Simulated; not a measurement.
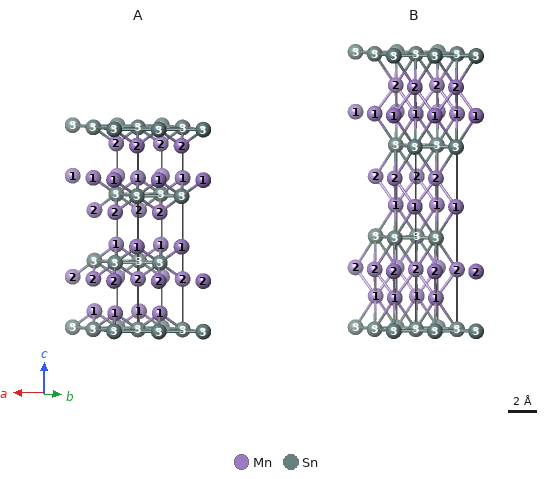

Two geometries of a crystal of Mn2Sn (built on the cadmium chloride_166 type) (coarse preliminary run), drawn at one scale. One is the start of a relaxation, the other its converged end. Style: ball-and-stick. Shown: the conventional cell (3 times the calculation's cell), repeated 2 × 2 × 1 with one cell outlined, from a free direction. Lengths and directions refer to the drawn axes.

Method: DFT PBE, scalar-relativistic, plane waves, PAW. Set-up: plane-wave cutoff 420 eV; k-point mesh 6 × 6 × 6; occupations gaussian; smearing width 0.1 eV; collinear spin; cell and atoms relaxed; force threshold 0.04 eV/Å; at most 70 steps.

Which of the two is the end point?

Answer. Structure B is the relaxed one. Case: cadmium chloride type (R-3m, No. 166). The largest moves relative to the cell, 0.67 Å, are those of Mn1 and Mn2. Mn1 goes along +c. Sn stays in place. The volume changes by +16.2 %, with a = b 3.289 → 3.037 Å (−7.7 %), c 14.899 → 20.309 Å (+36.3 %). Among the contacts that change: Mn1–Sn3 2.269 → 2.939 Å, Mn1–Mn2 3.126 → 2.699 Å, Sn3–Sn3 3.289 → 3.037 Å. Among the angles between lasting bonds that change: Sn3–Mn1–Sn3 92.9° → 62.2°. The space group stays R-3m (No. 166). The energy falls by 4.653 eV per cell of the calculation in 14 accepted moves (16 points after the start). The largest force component goes from 6.9 to 0.0002 eV/Å. Pressure: 54.36 GPa at the start and 0.02 GPa at the end. At 2 points the geometry stayed and the basis and grid were re-selected for the new cell (energy shift of 0.117 eV per cell of the calculation at most each time). Cost: 3.6 min on 1 thread of AMD EPYC (Zen 3) (shared host), peak memory 0.43 GiB.
